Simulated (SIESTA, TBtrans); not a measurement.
# 5 atomic layers of Ge(001), Ge-terminated, between Pt(100) leads (relaxed at zero bias, lead layers held): electron transport, part 2 of 3

A study of how the conductance of 5 atomic layers of Ge(001), Ge-terminated, between Pt(100) leads (relaxed at zero bias, lead layers held) changes with the level of theory. The current runs along the third cell vector; the first and last atoms are layers of the leads.

SIESTA 5.4.2 and TBtrans 5.4.2; PBE, numerical atomic orbitals (DZP), PseudoDojo norm-conserving files converted to PSML; other levels are named step by step (the session's first sound run).

So far. Step 2 (Relaxing the channel): The path lists 9 of the run's 10 geometries; the energy of the last one is missing from the table. From the first geometry to the last the energy changes by -0.408 eV. Step 3 (One principal layer of the lead): SIESTA lists orbital radii in bohr. The longest on the lead's atoms, 6.39 bohr, is 3.38 Å, so two such orbitals overlap up to 6.77 Å; the nearest atoms of layers two apart are 10.12 Å apart.

## 4. Self-consistent junction, 0 V, case PBE, DZP, periodic

This step: PBE, numerical atomic orbitals (DZP), PseudoDojo norm-conserving files converted to PSML; periodic run of the junction (SIESTA 5.4.2).

System of this step: 5 atomic layers of Ge(001), Ge-terminated, between Pt(100) leads as built, then relaxed. The cell holds 31 atoms: 26 Pt and 5 Ge. Cell: a = 3.970 Å, b = 3.970 Å, c = 33.192 Å, α = 90.0°, β = 90.0°, γ = 90.0°. Regions: left electrode layer, 8 atoms (8 Pt); scattering region, 15 atoms (10 Pt and 5 Ge); right electrode layer, 8 atoms (8 Pt). The structure's axis is c.

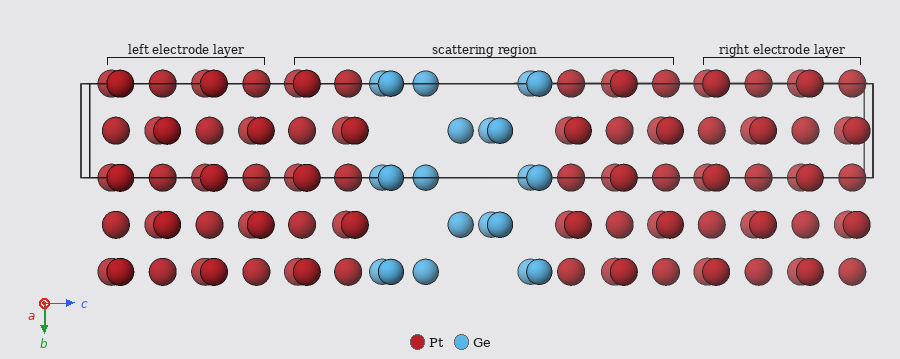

The cell of this step (platinum red, germanium blue). 1×2×1 cells are drawn. Some periodic images of atoms are drawn too.

The junction runs as a periodic cell, and its Hamiltonian is saved for the transmission.

DEV.fdf reads:

```
SystemLabel DEV
NumberOfAtoms 31
NumberOfSpecies 2
%block ChemicalSpeciesLabel
  1 78 Pt
  2 32 Ge
%endblock ChemicalSpeciesLabel
LatticeConstant 1.0 Ang
%block LatticeVectors
  3.970000 0.000000 0.000000
  0.000000 3.970000 0.000000
  0.000000 0.000000 33.192035
%endblock LatticeVectors
AtomicCoordinatesFormat Ang
%block AtomicCoordinatesAndAtomicSpecies
  0.000000 0.000000 0.992500 1
  1.985000 1.985000 0.992500 1
  1.985000 0.000000 2.977500 1
  0.000000 1.985000 2.977500 1
  0.000000 0.000000 4.962500 1
  1.985000 1.985000 4.962500 1
  1.985000 0.000000 6.947500 1
  0.000000 1.985000 6.947500 1
  0.000000 0.000000 8.896893 1
  1.985000 1.985000 8.883061 1
  1.985000 0.000000 10.836361 1
  0.000000 1.985000 10.932402 1
  0.000000 -0.000000 12.463194 2
  1.985000 0.000000 14.123707 2
  1.985000 1.985000 15.604927 2
  -0.000000 1.985000 17.086578 2
  -0.000000 0.000000 18.749866 2
  1.985000 -0.000000 20.285598 1
  -0.000000 1.985000 20.384406 1
  -0.000000 0.000000 22.331207 1
  1.985000 1.985000 22.343436 1
  1.985000 0.000000 24.305020 1
  0.000000 1.985000 24.285480 1
  0.000000 0.000000 26.244535 1
  1.985000 1.985000 26.244535 1
  1.985000 0.000000 28.229535 1
  0.000000 1.985000 28.229535 1
  0.000000 0.000000 30.214535 1
  1.985000 1.985000 30.214535 1
  1.985000 0.000000 32.199535 1
  0.000000 1.985000 32.199535 1
%endblock AtomicCoordinatesAndAtomicSpecies
XC.Functional GGA
XC.Authors PBE
PAO.BasisSize DZP
PAO.EnergyShift 0.01 Ry
PAO.SplitNorm 0.15
Mesh.Cutoff 300 Ry
ElectronicTemperature 300 K
Spin non-polarized
MaxSCFIterations 200
SCF.MustConverge true
SCF.DM.Tolerance 0.0001
SCF.H.Tolerance 0.001 eV
SCF.Mixer.Method Pulay
SCF.Mixer.Weight 0.05
SCF.Mixer.History 10
WriteMullikenPop 1
%block kgrid.MonkhorstPack
  8 0 0 0.0
  0 8 0 0.0
  0 0 2 0.0
%endblock kgrid.MonkhorstPack
%block TS.Elecs
  Left
  Right
%endblock TS.Elecs
%block TS.Elec.Left
  HS ELEC.TSHS
  DM-init bulk
  chemical-potential Left
  semi-inf-direction -A3
  electrode-position 1
  bulk true
  Eta 0.0001 eV
  Out-of-core true
  tbt.Out-of-core false
%endblock TS.Elec.Left
%block TS.Elec.Right
  HS ELEC.TSHS
  DM-init bulk
  chemical-potential Right
  semi-inf-direction +A3
  electrode-position end -1
  bulk true
  Eta 0.0001 eV
  Out-of-core true
  tbt.Out-of-core false
%endblock TS.Elec.Right
%block TS.ChemPots
  Left
  Right
%endblock TS.ChemPots
%block TS.ChemPot.Left
  mu V/2
  contour.eq
    begin
      C-Left
      T-Left
    end
%endblock TS.ChemPot.Left
%block TS.Contour.C-Left
  part circle
  from -120.0 eV + V/2 to -10 kT + V/2
  points 40
  method g-legendre
%endblock TS.Contour.C-Left
%block TS.Contour.T-Left
  part tail
  from prev to inf
  points 10
  method g-fermi
%endblock TS.Contour.T-Left
%block TS.ChemPot.Right
  mu -V/2
  contour.eq
    begin
      C-Right
      T-Right
    end
%endblock TS.ChemPot.Right
%block TS.Contour.C-Right
  part circle
  from -120.0 eV - V/2 to -10 kT - V/2
  points 40
  method g-legendre
%endblock TS.Contour.C-Right
%block TS.Contour.T-Right
  part tail
  from prev to inf
  points 10
  method g-fermi
%endblock TS.Contour.T-Right
TS.Elecs.Neglect.Principal true
TS.Contours.Eq.Pole 2.5 eV
%block TS.Contours.nEq
  neq
%endblock TS.Contours.nEq
%block TS.Contour.nEq.neq
  part line
  from -|V|/2 - 5 kT to |V|/2 + 5 kT
  delta 0.02 eV
  method mid-rule
%endblock TS.Contour.nEq.neq
Diag.ParallelOverK true
SaveElectrostaticPotential true
DM.UseSaveDM true
SolutionMethod diagon
TS.HS.Save true
```

Run with:

```
OMP_NUM_THREADS=1 mpirun -n 4 siesta DEV.fdf > periodic.scf0.out
```

The log of the run:

```text
[set-up: chosen lines alone; mixer, timer, moment and ruler lines and repeats of a warning are left out throughout]
                           *  WELCOME TO SIESTA  *
reinit: Reading from file DEV.fdf
reinit: System Label: DEV
Semicore shell(s) with  8 electrons included in the valence for Pt
Semicore shell(s) with 10 electrons included in the valence for Ge
# WARNING: This information might be incomplete!
siesta: System type = bulk
initatomlists: Number of atoms, orbitals, and projectors:     31   584   922
redata: Spin configuration                          = none
redata: Mesh Cutoff                                 =   300.0000 Ry
redata: Max. number of SCF Iter                     =      200
Total number of electrons:   538.000000
siesta: k-grid: Number of k-points = 77
Attempting to read DM from file... Failed...
InitMesh: MESH = 48 x 48 x 360 = 829440
InitMesh: Mesh cutoff (required, used) =   300.000   325.117 Ry
[...]
iscf     Eharris(eV)        E_KS(eV)     FreeEng(eV)     dDmax    Ef(eV) dHmax(eV)
   scf:    1   -99848.462663  -102960.242292  -102960.338148  1.007489  0.234584266.836347
   scf:    2    29267.184888   -64368.031836   -64368.066717 12.944943  0.844231**********
   scf:    3  -100408.969894  -104098.630938  -104098.699359 13.055534 -0.865133121.882587
   scf:    4  -102617.898507  -104074.350481  -104074.433308  0.614352 -0.779991135.394523
   scf:    5  -103236.002593  -103993.263503  -103993.343440  0.366071 -0.903084149.366588
   scf:    6  -104466.318433  -104475.504774  -104475.587536  0.246762 -0.961340 10.338366
   scf:    7  -104478.392371  -104479.232912  -104479.319367  0.073001 -1.071599 14.481652
   scf:    8  -104482.954951  -104490.816374  -104490.924157  0.224009 -1.588264 15.686085
   scf:    9  -104432.046419  -104474.736709  -104474.855466  0.196132 -2.126765 45.774959
   scf:   10  -104315.369745  -104463.575320  -104463.678032  0.163165 -2.281658 43.203143
   scf:   11  -104520.364417  -104509.340080  -104509.441705  0.074228 -2.356332  9.964125
   scf:   12  -104463.006420  -104498.410479  -104498.518272  0.061283 -2.381286 25.327597
   scf:   13  -104493.910220  -104509.373375  -104509.477190  0.053203 -2.431579 11.100640
   scf:   14  -104461.575988  -104498.773731  -104498.882586  0.072939 -2.441716 26.390834
   scf:   15  -104511.215632  -104511.819480  -104511.924976  0.050157 -2.457881  0.775425
   scf:   16  -104511.825572  -104511.836866  -104511.942804  0.003010 -2.460245  0.309807
   scf:   17  -104511.841225  -104511.839970  -104511.946026  0.001929 -2.461768  0.295394
   scf:   18  -104511.840349  -104511.841400  -104511.947995  0.007044 -2.467690  0.312987
   scf:   19  -104511.844480  -104511.844353  -104511.951260  0.003848 -2.469979  0.077162
   scf:   20  -104511.844260  -104511.844520  -104511.951583  0.002274 -2.470394  0.110077
   scf:   21  -104511.844786  -104511.844784  -104511.951857  0.000196 -2.470425  0.042486
   scf:   22  -104511.844865  -104511.844861  -104511.951948  0.000319 -2.470314  0.035026
   scf:   23  -104511.844824  -104511.844856  -104511.951985  0.000370 -2.470911  0.025607
   scf:   24  -104511.844857  -104511.844862  -104511.952026  0.000346 -2.471459  0.014805
   scf:   25  -104511.844814  -104511.844841  -104511.952053  0.000395 -2.472111  0.011755
   scf:   26  -104511.844790  -104511.844819  -104511.952065  0.000293 -2.472512  0.004563
   scf:   27  -104511.844809  -104511.844814  -104511.952066  0.000037 -2.472641  0.002887
   scf:   28  -104511.844805  -104511.844810  -104511.952066  0.000039 -2.472707  0.002445
   scf:   29  -104511.844788  -104511.844799  -104511.952067  0.000059 -2.472922  0.002516
   scf:   30  -104511.844790  -104511.844795  -104511.952068  0.000060 -2.473079  0.001881
   scf:   31  -104511.844790  -104511.844793  -104511.952068  0.000041 -2.473148  0.002177
   scf:   32  -104511.844792  -104511.844792  -104511.952068  0.000058 -2.473182  0.001164
   scf:   33  -104511.844792  -104511.844792  -104511.952068  0.000079 -2.473210  0.001239
   scf:   34  -104511.844791  -104511.844792  -104511.952068  0.000045 -2.473226  0.001182
   scf:   35  -104511.844791  -104511.844791  -104511.952068  0.000041 -2.473237  0.000633
SCF Convergence by DM+H criterion
max |DM_out - DM_in|         :     0.0000414163
max |H_out - H_in|      (eV) :     0.0006332897
SCF cycle converged after 35 iterations
[...]
siesta: E_KS(eV) =          -104511.8448
[...]
Max    0.562985    constrained
[...]
siesta: Final energy (eV):
siesta:  Band Struct. =  -16892.976183
siesta:       Kinetic =   35479.786219
siesta:       Hartree =   60612.942727
siesta:         Edftu =       0.000000
siesta:       Eso     =       0.000000
siesta:    Ext. field =       0.000000
siesta:         Exch. =  -18599.775316
siesta:         Corr. =   -1176.872430
siesta:     Bulk bias =       0.000000
siesta:   Exch.-corr. =  -19776.647746
siesta:  Ion-electron = -159567.483208
siesta:       Ion-ion =  -21260.442782
siesta:       Ekinion =       0.000000
siesta: D3 dispersion =       0.000000
siesta:         Total = -104511.844791
siesta:         Fermi =      -2.473237
siesta: Atomic forces (eV/Ang):
siesta:      1    0.000000   -0.000000    0.053362
siesta:      2    0.000000    0.000000   -0.019239
siesta:      3   -0.000000   -0.000000   -0.006722
siesta:      4   -0.000000   -0.000000    0.090149
siesta:      5   -0.000000    0.000000   -0.055150
siesta:      6   -0.000000    0.000000    0.101112
siesta:      7   -0.000000   -0.000000   -0.319134
siesta:      8   -0.000000   -0.000000   -0.562985
siesta:      9    0.000000    0.000000    0.095489
siesta:     10    0.000000   -0.000000    0.041166
siesta:     11    0.000000    0.000000   -0.025503
siesta:     12    0.000000   -0.000000   -0.024170
siesta:     13   -0.000000    0.000000    0.301958
siesta:     14   -0.000000   -0.000000   -0.085960
siesta:     15   -0.000000    0.000000    0.005584
siesta:     16    0.000000   -0.000000    0.094720
siesta:     17   -0.000000    0.000000   -0.249606
siesta:     18   -0.000000    0.000000    0.033866
siesta:     19    0.000000    0.000000    0.044540
siesta:     20    0.000000   -0.000000   -0.029389
siesta:     21   -0.000000    0.000000    0.042739
siesta:     22   -0.000000    0.000000    0.041276
siesta:     23   -0.000000    0.000000    0.056421
siesta:     24    0.000000   -0.000000    0.325614
siesta:     25   -0.000000    0.000000    0.172189
siesta:     26    0.000000   -0.000000   -0.103383
siesta:     27    0.000000    0.000000   -0.001135
siesta:     28   -0.000000   -0.000000   -0.059074
siesta:     29   -0.000000    0.000000    0.012300
siesta:     30    0.000000   -0.000000    0.031010
siesta:     31   -0.000000   -0.000000   -0.015478
siesta: ----------------------------------------
siesta:    Tot    0.000000   -0.000000   -0.013434
[...]
WARNING: BASIS_ENTHALPY and BASIS_HARRIS_ENTHALPY files are deprecated. They will be removed in future releases.
[...]
Mulliken Atomic Populations:
Atom #   charge [q] valence [e]  Species
     1    -0.000679   18.000679  Pt
     2     0.000163   17.999837  Pt
     3     0.000966   17.999034  Pt
     4     0.000010   17.999990  Pt
     5     0.003718   17.996282  Pt
     6     0.001049   17.998951  Pt
     7    -0.008524   18.008524  Pt
     8    -0.005593   18.005593  Pt
     9    -0.027314   18.027314  Pt
    10    -0.128822   18.128822  Pt
    11     0.209977   17.790023  Pt
    12     0.389358   17.610642  Pt
    13    -0.525015   14.525015  Ge
    14     0.094624   13.905376  Ge
    15    -0.006693   14.006693  Ge
    16     0.093737   13.906263  Ge
    17    -0.524114   14.524114  Ge
    18     0.387092   17.612908  Pt
    19     0.207651   17.792349  Pt
    20    -0.022731   18.022731  Pt
    21    -0.123375   18.123375  Pt
    22    -0.007656   18.007656  Pt
    23    -0.010694   18.010694  Pt
    24     0.000579   17.999421  Pt
    25    -0.001653   18.001653  Pt
    26     0.001470   17.998530  Pt
    27     0.002764   17.997236  Pt
    28    -0.000209   18.000209  Pt
    29     0.000640   17.999360  Pt
    30    -0.000330   18.000330  Pt
    31    -0.000401   18.000401  Pt
--------------------
 Total    -0.000000
[...]
Job completed
Job completed
```

Run time: 17 min. Hardware: 4 MPI ranks of Arm Neoverse N1, shared host; peak memory 1.4 GiB.

This step gave:

```yaml
free_energy: -104511.9521 eV
fermi_energy: -2.473 eV
orbitals: 584
lead_step: -0.02164 eV
```

This run is periodic; the leads' self-energies come in only at the next step. Counted from each run's Fermi level, the end layer's on-site energies lie 0.022 eV from those of the bulk electrode, a small step on average. The largest force on an atom between the electrode layers is 0.30 eV/Å.

## 5. Transmission at zero bias, case PBE, DZP, periodic

This step: PBE, numerical atomic orbitals (DZP), PseudoDojo norm-conserving files converted to PSML; Hamiltonian of the periodic cell between leads' self-energies (TBtrans 5.4.2).

T(E) comes from the Green function of the saved Hamiltonian with both leads attached, energy by energy.

TBT.fdf reads:

```
TS.Voltage 0 eV
TBT.HS DEV.TSHS
%block TBT.k
  14 0 0 0.0
  0 14 0 0.0
  0 0 1 0.0
%endblock TBT.k
%block TBT.Contour.line
  from -1.02 eV to 1.02 eV
  delta 0.04 eV
  method mid-rule
%endblock TBT.Contour.line
TBT.T.Bulk true
TBT.DOS.Gf true
TBT.T.Eig 0
TBT.Elecs.Eta 0.0001 eV
%include DEV.fdf
```

Run with:

```
OMP_NUM_THREADS=1 mpirun -n 4 tbtrans TBT.fdf > periodic.tbt0.out
```

The log of the run:

```text
[set-up: chosen lines alone; mixer, timer, moment and ruler lines and repeats of a warning are left out throughout]
                           *  WELCOME TO TBtrans  *
reinit: Reading from file TBT.fdf
reinit: System Label: DEV
tbt: Number of transport k-points = 100
tbt: Electronic temperature (reference)             =  300.0000 K
tbt: No applied bias
tbt:           >> Electrodes <<
tbt: >> Left
tbt:   Chemical shift                               =    0.000000 eV
tbt:   Electronic temperature                       =  300.000000 K
tbt:   Electrode self-energy imaginary Eta          =  0.1000E-03 eV
tbt: >> Right
tbt:   Chemical shift                               =    0.000000 eV
tbt:   Electronic temperature                       =  300.000000 K
tbt:   Electrode self-energy imaginary Eta          =  0.1000E-03 eV
ts:              >> TBtrans contour <<
 Left principal cell is perfect!
 Right principal cell is perfect!
Region (15): [A]-device
  [ 9 -- 23 ]
  [ 1 -- 8 ]
  [ 9 -- 14 ]
  [ 24 -- 31 ]
  [ 17 -- 23 ]
Region (3): [TRI] device region
tbt: [memory] sum of electrode and sparse: 13.087 MB
tbt: Estimated file size of DEV.TBT.nc: 11.430 MB
[...]
Currents (ensure entire Fermi function window):
Left -> Right, V [V] / I [A]:  0.00000     V /  0.00000     A
Left -> Right, V [V] / P [W]:  0.00000     V /  0.00000     W
```

Elapsed: 13 min, on 4 MPI ranks; peak memory 0.23 GiB.

This step gave:

* transmission at the Fermi level: 0.5442
* open channels of the lead: 4.118
* conductance: 0.5561 G₀
* conductance per area: 2.73e14 S/m²

One spin. The transmission by energy, zero at the Fermi level:

| energy (eV) | transmission |
| --- | --- |
| -1.000 | 0.649 |
| -0.960 | 0.658 |
| -0.880 | 0.619 |
| -0.760 | 0.607 |
| -0.720 | 0.618 |
| -0.640 | 0.583 |
| -0.520 | 0.637 |
| -0.400 | 0.615 |
| -0.280 | 0.656 |
| -0.160 | 0.618 |
| -0.040 | 0.564 |
| 0.000 | 0.544 |
| 0.040 | 0.560 |
| 0.160 | 0.508 |
| 0.280 | 0.509 |
| 0.400 | 0.457 |
| 0.480 | 0.514 |
| 0.520 | 0.476 |
| 0.640 | 0.494 |
| 0.760 | 0.528 |
| 0.880 | 0.527 |
| 1.000 | 0.563 |

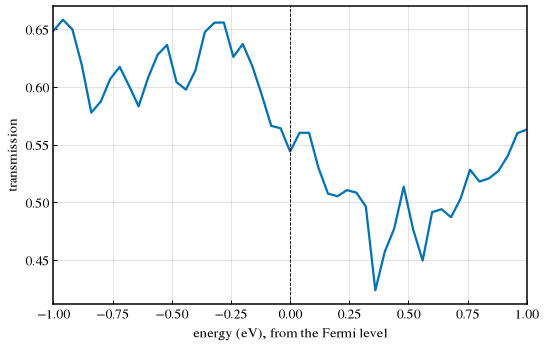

Transmission against energy.

At the mean Fermi level; k in fractions of b1, b2. Transmission by k, the first 40 of 100 rows:

| k1 | k2 | weight | t |
| --- | --- | --- | --- |
| -0.4286 | 0 | 0.0102 | 0.8296 |
| -0.3571 | 0 | 0.0102 | 0.8456 |
| -0.2857 | 0 | 0.0102 | 0.8953 |
| -0.2143 | 0 | 0.0102 | 1.045 |
| -0.1429 | 0 | 0.0102 | 0.8531 |
| -0.07143 | 0 | 0.0102 | 1.333 |
| 0 | 0 | 0.005102 | 1.151 |
| 0.5 | 0 | 0.005102 | 0.8297 |
| -0.4286 | 0.07143 | 0.0102 | 1.12 |
| -0.3571 | 0.07143 | 0.0102 | 1.164 |
| -0.2857 | 0.07143 | 0.0102 | 0.9341 |
| -0.2143 | 0.07143 | 0.0102 | 0.5391 |
| -0.1429 | 0.07143 | 0.0102 | 0.1034 |
| -0.07143 | 0.07143 | 0.0102 | 0.704 |
| 0 | 0.07143 | 0.0102 | 1.325 |
| 0.07143 | 0.07143 | 0.0102 | 0.704 |
| 0.1429 | 0.07143 | 0.0102 | 0.1034 |
| 0.2143 | 0.07143 | 0.0102 | 0.5391 |
| 0.2857 | 0.07143 | 0.0102 | 0.9341 |
| 0.3571 | 0.07143 | 0.0102 | 1.164 |
| 0.4286 | 0.07143 | 0.0102 | 1.12 |
| 0.5 | 0.07143 | 0.0102 | 1.017 |
| -0.4286 | 0.1429 | 0.0102 | 0.5976 |
| -0.3571 | 0.1429 | 0.0102 | 0.2741 |
| -0.2857 | 0.1429 | 0.0102 | 0.8575 |
| -0.2143 | 0.1429 | 0.0102 | 0.7846 |
| -0.1429 | 0.1429 | 0.0102 | 0.5385 |
| -0.07143 | 0.1429 | 0.0102 | 0.1323 |
| 0 | 0.1429 | 0.0102 | 0.877 |
| 0.07143 | 0.1429 | 0.0102 | 0.1323 |
| 0.1429 | 0.1429 | 0.0102 | 0.5385 |
| 0.2143 | 0.1429 | 0.0102 | 0.7846 |
| 0.2857 | 0.1429 | 0.0102 | 0.8575 |
| 0.3571 | 0.1429 | 0.0102 | 0.2741 |
| 0.4286 | 0.1429 | 0.0102 | 0.5976 |
| 0.5 | 0.1429 | 0.0102 | 0.5647 |
| -0.4286 | 0.2143 | 0.0102 | 0.01128 |
| -0.3571 | 0.2143 | 0.0102 | 0.1723 |
| -0.2857 | 0.2143 | 0.0102 | 0.8454 |
| -0.2143 | 0.2143 | 0.0102 | 1.004 |

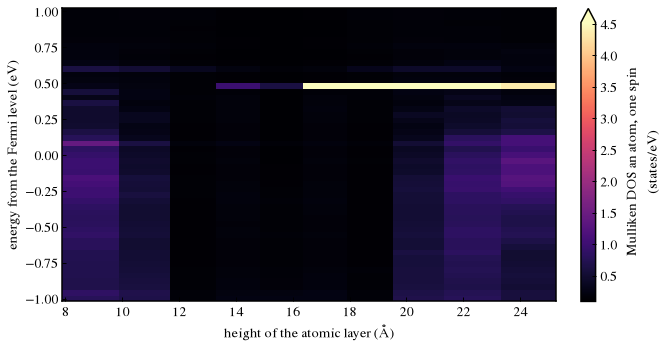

Mulliken DOS an atom, one spin over height of the atomic layer and energy from the Fermi level.

One spin. The open channels of the lead by energy, zero at the Fermi level:

| energy (eV) | open channels of the lead |
| --- | --- |
| -1.000 | 3.94 |
| -0.800 | 3.92 |
| -0.600 | 4.26 |
| -0.400 | 4.26 |
| -0.200 | 5.02 |
| 0.000 | 4.12 |
| 0.200 | 2.47 |
| 0.400 | 1.86 |
| 0.600 | 1.62 |
| 0.800 | 1.70 |
| 1.000 | 1.70 |

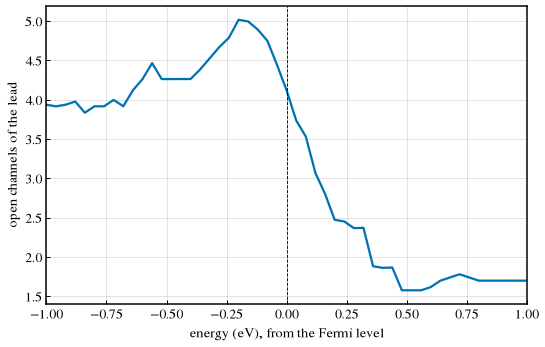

Open channels of the lead, plotted against energy.

The density of states, device has structure finer than the step of the table below, so its rows give means over 0.2 eV, whole bins alone (the curve runs from -1 to 1 eV). Peaks (eV: height): 0.48: 57.3.

One spin; device region. The density of states, device by energy, zero at the Fermi level; means over each step:

| energy (eV) | density of states, device (states/eV) |
| --- | --- |
| -0.8 | 6.97 |
| -0.6 | 7.39 |
| -0.4 | 7.60 |
| -0.2 | 8.99 |
| 0.0 | 8.41 |
| 0.2 | 5.54 |
| 0.4 | 11.9 |
| 0.6 | 5.89 |
| 0.8 | 2.26 |

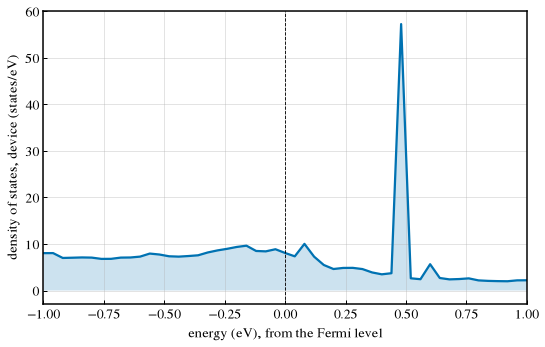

Density of states, device against energy.

The conductance is 0.556 G0. By hand: With G0 = 2e²/h = 77.48 µS, G = 0.556 × 77.48 µS = 43.1 µS, a resistance of 23.2 kΩ a cell. Per area that is a resistance of 0.00366 Ω µm², or 3.16 fΩ m² once the contact resistance of the lead's 4.101 channels (thermal mean) is taken off.

(Part 2 of 3 ends here.)

[Logs are printed without paths, hosts, clocks, repeated set-up lines and the standing remarks that a program may print on its own settings, such as how far it seeks lower states.]

[Hosts, paths, dates, database ids (printed as entryN), source tags and the programs' standing remarks are cut or masked in the printed files.]

[The hand estimate by Mott's formula is printed only where it lies within 25 % of the full integral.]
